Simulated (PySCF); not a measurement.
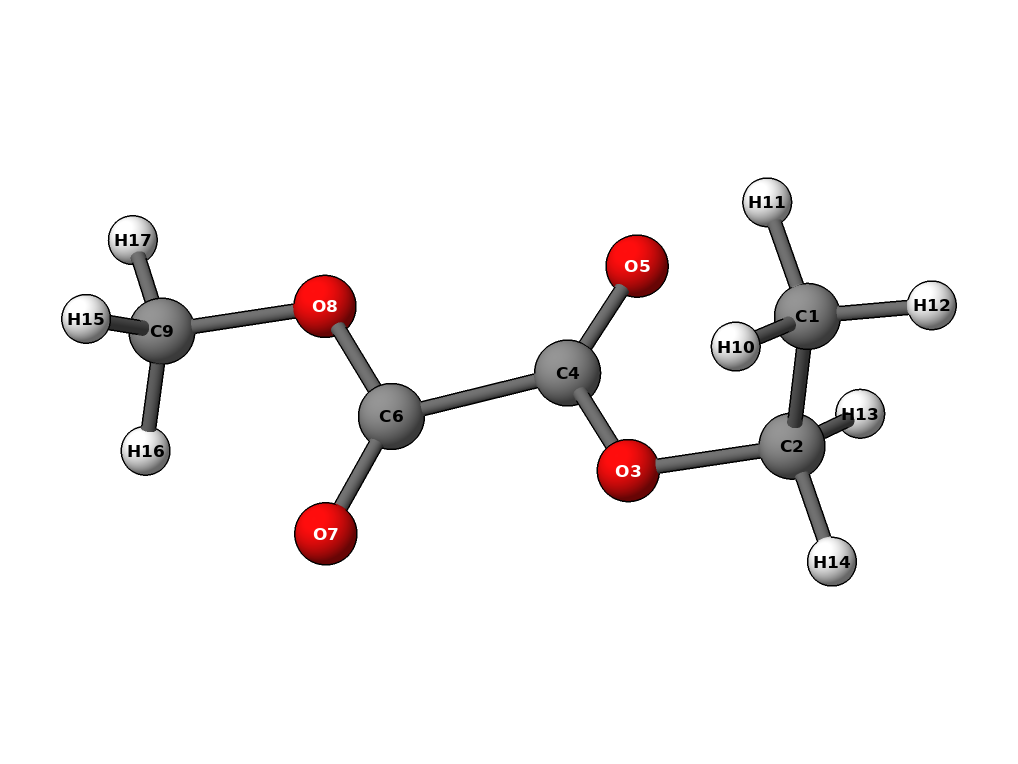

The questions are on Mulliken charges. The geometry was computed by an optimisation with GFN2-xTB. No frequency run is at hand to confirm it as a minimum. Level of theory: PBE0/pcSseg-1, gas phase (PySCF 2.14.0).

### Which atom carries the highest charge (most positive or least negative)?

C4 (0.48 e).

### And the lowest?

O3 (−0.44 e).

List the Mulliken charges.

```csv
atom,value (e)
C1,−0.31
C2,0.01
O3,−0.44
C4,0.48
O5,−0.38
C6,0.46
O7,−0.38
O8,−0.43
C9,−0.03
H10,0.13
H11,0.14
H12,0.12
H13,0.13
H14,0.13
H15,0.12
H16,0.13
H17,0.14
```

Mulliken values depend strongly on the basis set and can even reverse the polarity of a bond.

The PBE0/pcSseg-1 NMR shielding run behind this (17 atoms in its input) took 93 s (wall time) on one thread (processor not recorded).
